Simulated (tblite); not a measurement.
## Geometry relaxation of C5H5N3Si

System: C5H5N3Si, SMILES N#Cc1nccc([SiH3])n1.
Method: GFN2-xTB geometry optimisation, gas phase (tblite 0.8.0).

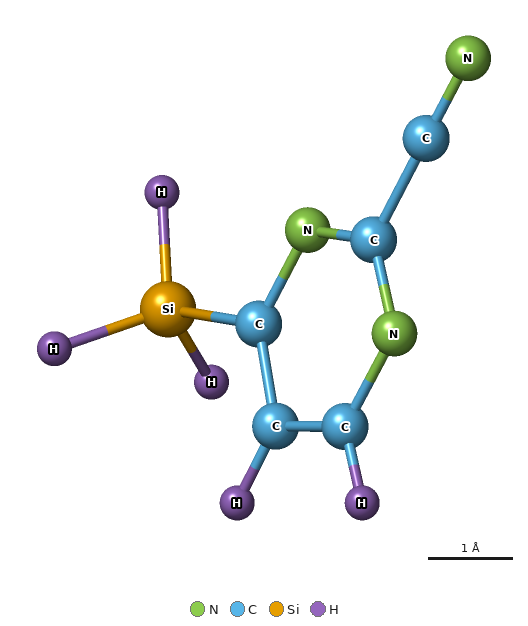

*The structure as given in the input (ball-and-stick view, seen at a tilt).*

Bond lengths as drawn: C–C 1.37 to 1.46 Å, C–H 1.09 Å, C–N 1.15 to 1.35 Å, C–Si 1.87 Å and H–Si 1.48 Å.

The input
```
{"job": {"xc": "GFN2-xTB", "basis": "xTB", "kind": "relax"}, "charge": 0, "multiplicity": 1}
N     -3.310400     2.586500    -0.563400
C     -2.558400     1.729500    -0.423700
C     -1.596200     0.653300    -0.226700
N     -2.092100    -0.590400    -0.203200
C     -1.179600    -1.571400    -0.014300
C      0.168600    -1.334500     0.111200
C      0.581100    -0.006800     0.060700
Si     2.377500     0.490500     0.235100
N     -0.301100     0.997800    -0.107100
H     -1.580100    -2.582300     0.010600
H      0.862300    -2.159000     0.249400
H      2.894300     0.007900     1.540100
H      3.165400    -0.177500    -0.823100
H      2.568100     1.956100     0.132200
```

The first line tells a small driver script what to run in tblite; the rest is the geometry in Å.

Run as:
```bash
OMP_NUM_THREADS=1 python <driver script> task.json out
```

The program's output
```
step      E/eV     max force
  0    -644.40200    1.439
  1    -644.46974    0.995
  2    -644.48003    1.634
  3    -644.48999    0.816
  4    -644.49960    0.372
  5    -644.50552    0.187
  6    -644.51025    0.178
  7    -644.51131    0.108
  8    -644.51207    0.070
  9    -644.51269    0.101
 10    -644.51335    0.097
 11    -644.51390    0.058
 12    -644.51438    0.049
 13    -644.51471    0.051
 14    -644.51491    0.041
 15    -644.51504    0.025
 16    -644.51504    0.025
 17    -644.51510    0.023
 18    -644.51519    0.078
 19    -644.51518    0.123
 20    -644.51526    0.029
 21    -644.51531    0.021
 22    -644.51544    0.073
 23    -644.51552    0.062
 24    -644.51558    0.024
 25    -644.51564    0.029
 26    -644.51574    0.085
 27    -644.51591    0.130
 28    -644.51612    0.124
 29    -644.51628    0.065
 30    -644.51637    0.027
 31    -644.51643    0.050
 32    -644.51647    0.041
 33    -644.51649    0.018
 34    -644.51651    0.008
 35    -644.51652    0.016
 36    -644.51653    0.022
 37    -644.51654    0.018
 38    -644.51655    0.009
 39    -644.51656    0.010
 40    -644.51656    0.012
 41    -644.51656    0.008
 42    -644.51657    0.003
```

Trajectory as extended XYZ (Å, eV, eV/Å), 12 frames, from step=0 to step=42
```
14
Properties=species:S:1:pos:R:3:forces:R:3 step=0 energy=-644.40200
N    -3.3104    2.5865   -0.5634    0.4720  -0.5560   0.0670
C    -2.5584    1.7295   -0.4237    0.2460  -0.1450   0.1070
C    -1.5962    0.6533   -0.2267    0.0090   0.0900  -0.1430
N    -2.0921   -0.5904   -0.2032    1.3070  -0.2070   0.2820
C    -1.1796   -1.5714   -0.0143   -1.3260   0.4660  -0.3070
C     0.1686   -1.3345    0.1112    0.0000  -0.0620   0.0500
C     0.5811   -0.0068    0.0607   -0.6140   0.7970  -0.1050
Si    2.3775    0.4905    0.2351    1.1270   0.5350   0.1200
N    -0.3011    0.9978   -0.1071   -0.4060  -1.0570   0.0640
H    -1.5801   -2.5823    0.0106   -0.0630   0.1930  -0.0030
H     0.8623   -2.1590    0.2494   -0.0760   0.3100  -0.0310
H     2.8943    0.0079    1.5401   -0.2330   0.0480  -0.2490
H     3.1654   -0.1775   -0.8231   -0.2240   0.0290   0.1210
H     2.5681    1.9561    0.1322   -0.2170  -0.4410   0.0270
14
Properties=species:S:1:pos:R:3:forces:R:3 step=3 energy=-644.48999
N    -3.2923    2.5654   -0.5610   -0.3060   0.3520  -0.0650
C    -2.5436    1.7177   -0.4182    0.5450  -0.5960   0.1160
C    -1.5951    0.6521   -0.2319   -0.0570  -0.1030   0.0000
N    -2.0705   -0.5857   -0.1965   -0.2530  -0.3610   0.0080
C    -1.1958   -1.5664   -0.0216   -0.2640   0.1470  -0.0590
C     0.1568   -1.3274    0.1111    0.3230  -0.0680   0.0350
C     0.5760    0.0020    0.0611    0.0080   0.2940   0.0160
Si    2.4137    0.5077    0.2388   -0.1540  -0.1200  -0.0300
N    -0.3208    0.9787   -0.1069    0.5990   0.0630   0.0440
H    -1.5881   -2.5746    0.0099   -0.1640   0.0470  -0.0200
H     0.8595   -2.1448    0.2481   -0.1130   0.2560  -0.0290
H     2.8844    0.0092    1.5314   -0.0550  -0.0330   0.0500
H     3.1563   -0.1773   -0.8195   -0.0340  -0.0540  -0.0540
H     2.5589    1.9431    0.1330   -0.0760   0.1780  -0.0110
14
Properties=species:S:1:pos:R:3:forces:R:3 step=7 energy=-644.51131
N    -3.2777    2.5495   -0.5592    0.0500  -0.0440   0.0100
C    -2.5241    1.7004   -0.4129   -0.0240   0.0540  -0.0160
C    -1.5843    0.6388   -0.2307    0.0270   0.0300   0.0270
N    -2.0819   -0.5939   -0.1951    0.0880   0.0630  -0.0070
C    -1.2016   -1.5640   -0.0252    0.0160  -0.0450   0.0260
C     0.1558   -1.3166    0.1102   -0.0110  -0.0150  -0.0040
C     0.5849    0.0112    0.0649   -0.0290  -0.0500  -0.0110
Si    2.4156    0.5085    0.2374   -0.0240   0.0210  -0.0070
N    -0.3066    0.9815   -0.1073   -0.0060   0.0230  -0.0100
H    -1.6067   -2.5672    0.0074   -0.0200  -0.0170  -0.0110
H     0.8565   -2.1236    0.2465    0.0470  -0.0060   0.0080
H     2.8744    0.0060    1.5335   -0.0300  -0.0180   0.0310
H     3.1487   -0.1834   -0.8242   -0.0250  -0.0280  -0.0330
H     2.5463    1.9522    0.1324   -0.0590   0.0320  -0.0040
14
Properties=species:S:1:pos:R:3:forces:R:3 step=11 energy=-644.51390
N    -3.2732    2.5474   -0.5587   -0.0250   0.0400  -0.0100
C    -2.5183    1.7006   -0.4130    0.0170   0.0090   0.0130
C    -1.5764    0.6430   -0.2272    0.0000  -0.0160  -0.0230
N    -2.0715   -0.5895   -0.1948   -0.0350  -0.0130   0.0160
C    -1.2004   -1.5682   -0.0225    0.0050   0.0180  -0.0180
C     0.1562   -1.3209    0.1107    0.0400   0.0020   0.0130
C     0.5842    0.0075    0.0631    0.0470  -0.0040   0.0040
Si    2.4123    0.5109    0.2361    0.0160  -0.0110   0.0020
N    -0.2995    0.9850   -0.1075    0.0250  -0.0310   0.0150
H    -1.6147   -2.5689    0.0046    0.0090   0.0230  -0.0010
H     0.8654   -2.1207    0.2480    0.0140  -0.0200   0.0050
H     2.8647    0.0033    1.5370   -0.0320   0.0180  -0.0370
H     3.1401   -0.1885   -0.8294   -0.0350   0.0200   0.0230
H     2.5303    1.9586    0.1314   -0.0460  -0.0360  -0.0010
14
Properties=species:S:1:pos:R:3:forces:R:3 step=15 energy=-644.51504
N    -3.2713    2.5495   -0.5594    0.0210  -0.0020   0.0030
C    -2.5141    1.7044   -0.4118    0.0130  -0.0010   0.0010
C    -1.5725    0.6440   -0.2277   -0.0080   0.0010   0.0100
N    -2.0692   -0.5882   -0.1928    0.0060   0.0020  -0.0060
C    -1.1974   -1.5671   -0.0230    0.0020   0.0050   0.0020
C     0.1606   -1.3237    0.1120   -0.0010  -0.0070  -0.0060
C     0.5886    0.0040    0.0634   -0.0200  -0.0030   0.0080
Si    2.4118    0.5111    0.2354   -0.0120  -0.0020  -0.0010
N    -0.2945    0.9819   -0.1066   -0.0080   0.0010  -0.0100
H    -1.6160   -2.5660    0.0032    0.0220   0.0080   0.0030
H     0.8714   -2.1230    0.2495   -0.0200  -0.0120   0.0000
H     2.8558    0.0041    1.5352    0.0100   0.0000   0.0200
H     3.1316   -0.1889   -0.8303    0.0160  -0.0020  -0.0170
H     2.5145    1.9574    0.1306   -0.0210   0.0120  -0.0050
14
Properties=species:S:1:pos:R:3:forces:R:3 step=19 energy=-644.51518
N    -3.2687    2.5496   -0.5591   -0.0690   0.1000  -0.0160
C    -2.5130    1.7046   -0.4117    0.0760  -0.0850   0.0180
C    -1.5730    0.6438   -0.2268   -0.0020   0.0010  -0.0130
N    -2.0692   -0.5882   -0.1933   -0.0150  -0.0030   0.0070
C    -1.1972   -1.5665   -0.0230   -0.0070  -0.0050  -0.0060
C     0.1603   -1.3242    0.1115    0.0040   0.0080   0.0070
C     0.5871    0.0038    0.0642    0.0260   0.0000  -0.0050
Si    2.4108    0.5107    0.2354    0.0160  -0.0010   0.0030
N    -0.2952    0.9819   -0.1075    0.0090  -0.0050   0.0110
H    -1.6135   -2.5654    0.0035   -0.0010  -0.0150   0.0000
H     0.8691   -2.1247    0.2495   -0.0060  -0.0080   0.0000
H     2.8569    0.0044    1.5371   -0.0030   0.0120  -0.0160
H     3.1333   -0.1887   -0.8319   -0.0070   0.0160   0.0130
H     2.5115    1.9585    0.1300   -0.0210  -0.0150  -0.0020
14
Properties=species:S:1:pos:R:3:forces:R:3 step=22 energy=-644.51544
N    -3.2669    2.5522   -0.5592    0.0530  -0.0400   0.0090
C    -2.5120    1.7047   -0.4113   -0.0440   0.0570  -0.0100
C    -1.5729    0.6433   -0.2273    0.0060  -0.0020   0.0030
N    -2.0703   -0.5887   -0.1930    0.0080  -0.0010  -0.0010
C    -1.1976   -1.5666   -0.0235    0.0030  -0.0040   0.0040
C     0.1602   -1.3239    0.1118   -0.0080  -0.0090  -0.0010
C     0.5884    0.0035    0.0641   -0.0040  -0.0100  -0.0010
Si    2.4117    0.5105    0.2356   -0.0020   0.0050  -0.0010
N    -0.2948    0.9812   -0.1072   -0.0010  -0.0070   0.0010
H    -1.6119   -2.5666    0.0037   -0.0050  -0.0030  -0.0020
H     0.8669   -2.1267    0.2495    0.0000   0.0010   0.0010
H     2.8575    0.0058    1.5369    0.0040   0.0050  -0.0010
H     3.1338   -0.1869   -0.8317    0.0030   0.0060   0.0010
H     2.5072    1.9578    0.1293   -0.0150   0.0020  -0.0020
14
Properties=species:S:1:pos:R:3:forces:R:3 step=26 energy=-644.51574
N    -3.2572    2.5589   -0.5587   -0.0380   0.0570  -0.0080
C    -2.5088    1.7069   -0.4110    0.0600  -0.0600   0.0100
C    -1.5725    0.6420   -0.2269    0.0000   0.0020   0.0000
N    -2.0709   -0.5896   -0.1930   -0.0060   0.0000  -0.0010
C    -1.1985   -1.5677   -0.0234   -0.0040  -0.0070   0.0000
C     0.1589   -1.3263    0.1120    0.0020  -0.0100   0.0020
C     0.5888    0.0002    0.0644    0.0010  -0.0070   0.0000
Si    2.4113    0.5109    0.2358   -0.0140   0.0030  -0.0030
N    -0.2941    0.9782   -0.1069    0.0030   0.0010   0.0010
H    -1.6090   -2.5691    0.0035   -0.0310   0.0010  -0.0040
H     0.8613   -2.1320    0.2499    0.0260  -0.0010   0.0030
H     2.8608    0.0103    1.5376    0.0020   0.0050  -0.0070
H     3.1372   -0.1815   -0.8323    0.0010   0.0040   0.0050
H     2.4920    1.9585    0.1268   -0.0030   0.0110   0.0000
14
Properties=species:S:1:pos:R:3:forces:R:3 step=30 energy=-644.51637
N    -3.2364    2.5735   -0.5572    0.0180  -0.0200   0.0020
C    -2.4996    1.7103   -0.4105    0.0040   0.0020   0.0050
C    -1.5703    0.6392   -0.2261   -0.0020  -0.0140  -0.0040
N    -2.0706   -0.5917   -0.1934   -0.0130  -0.0060   0.0040
C    -1.2021   -1.5735   -0.0224    0.0050   0.0050  -0.0150
C     0.1566   -1.3361    0.1132    0.0030   0.0060   0.0010
C     0.5884   -0.0103    0.0646    0.0050   0.0060   0.0120
Si    2.4061    0.5148    0.2347    0.0090   0.0050  -0.0010
N    -0.2909    0.9711   -0.1054   -0.0080  -0.0060  -0.0040
H    -1.6182   -2.5733    0.0012   -0.0130   0.0170   0.0040
H     0.8622   -2.1395    0.2517   -0.0060  -0.0080  -0.0010
H     2.8671    0.0211    1.5351   -0.0060   0.0070  -0.0010
H     3.1433   -0.1697   -0.8303   -0.0020   0.0020  -0.0040
H     2.4637    1.9637    0.1227    0.0050   0.0020   0.0030
14
Properties=species:S:1:pos:R:3:forces:R:3 step=34 energy=-644.51651
N    -3.2312    2.5747   -0.5567   -0.0020   0.0050   0.0000
C    -2.4967    1.7100   -0.4097   -0.0010  -0.0050   0.0000
C    -1.5702    0.6372   -0.2262    0.0030   0.0010   0.0010
N    -2.0718   -0.5929   -0.1932    0.0030   0.0020  -0.0030
C    -1.2023   -1.5739   -0.0238   -0.0020  -0.0040   0.0050
C     0.1565   -1.3372    0.1135   -0.0020  -0.0010  -0.0020
C     0.5890   -0.0115    0.0660    0.0020  -0.0050  -0.0020
Si    2.4062    0.5162    0.2344    0.0000   0.0030   0.0000
N    -0.2909    0.9690   -0.1056    0.0040   0.0000   0.0010
H    -1.6213   -2.5721    0.0012   -0.0010  -0.0040   0.0000
H     0.8609   -2.1418    0.2518   -0.0070  -0.0020   0.0000
H     2.8675    0.0240    1.5348   -0.0020   0.0050   0.0030
H     3.1441   -0.1673   -0.8308   -0.0030   0.0020  -0.0040
H     2.4594    1.9652    0.1223    0.0070   0.0040   0.0020
14
Properties=species:S:1:pos:R:3:forces:R:3 step=38 energy=-644.51655
N    -3.2286    2.5758   -0.5564   -0.0040   0.0010   0.0000
C    -2.4958    1.7095   -0.4096    0.0080   0.0020   0.0000
C    -1.5693    0.6367   -0.2261   -0.0020   0.0000  -0.0020
N    -2.0715   -0.5931   -0.1937   -0.0050   0.0020   0.0010
C    -1.2031   -1.5748   -0.0235   -0.0010   0.0010  -0.0040
C     0.1558   -1.3385    0.1133    0.0020  -0.0020   0.0030
C     0.5895   -0.0131    0.0660   -0.0020   0.0000  -0.0020
Si    2.4063    0.5175    0.2342   -0.0030  -0.0020   0.0000
N    -0.2899    0.9679   -0.1053   -0.0030   0.0020   0.0010
H    -1.6229   -2.5728    0.0012    0.0030  -0.0010   0.0010
H     0.8588   -2.1439    0.2518    0.0050  -0.0080   0.0010
H     2.8673    0.0269    1.5354    0.0000   0.0030  -0.0010
H     3.1436   -0.1653   -0.8320   -0.0020   0.0030   0.0000
H     2.4593    1.9668    0.1226    0.0040  -0.0020   0.0010
14
Properties=species:S:1:pos:R:3:forces:R:3 step=42 energy=-644.51657
N    -3.2286    2.5757   -0.5563    0.0000   0.0010   0.0000
C    -2.4951    1.7099   -0.4097   -0.0020   0.0020   0.0000
C    -1.5693    0.6366   -0.2263   -0.0010   0.0000   0.0010
N    -2.0719   -0.5931   -0.1938    0.0020   0.0000  -0.0010
C    -1.2033   -1.5748   -0.0237    0.0010  -0.0010   0.0010
C     0.1558   -1.3391    0.1134    0.0000   0.0000  -0.0010
C     0.5894   -0.0135    0.0658    0.0000  -0.0020   0.0020
Si    2.4059    0.5177    0.2342   -0.0010   0.0000   0.0000
N    -0.2899    0.9676   -0.1052    0.0000  -0.0030  -0.0010
H    -1.6228   -2.5729    0.0014    0.0000   0.0010   0.0000
H     0.8585   -2.1452    0.2519   -0.0010   0.0030   0.0000
H     2.8670    0.0281    1.5357    0.0000   0.0010   0.0000
H     3.1430   -0.1644   -0.8325    0.0000   0.0010   0.0000
H     2.4607    1.9670    0.1230    0.0010  -0.0010   0.0000
```

Summary

- outcome: converged
- total energy: −644.5166 eV
- hardware: 1 CPU thread, shared host
- peak memory: 0.2 GiB

Time and hardware: the GFN2-xTB geometry optimisation behind this (14 atoms in its input) took 0.2 s of wall time on one thread of AMD EPYC 9R45. The machine was shared, so the time is rough.
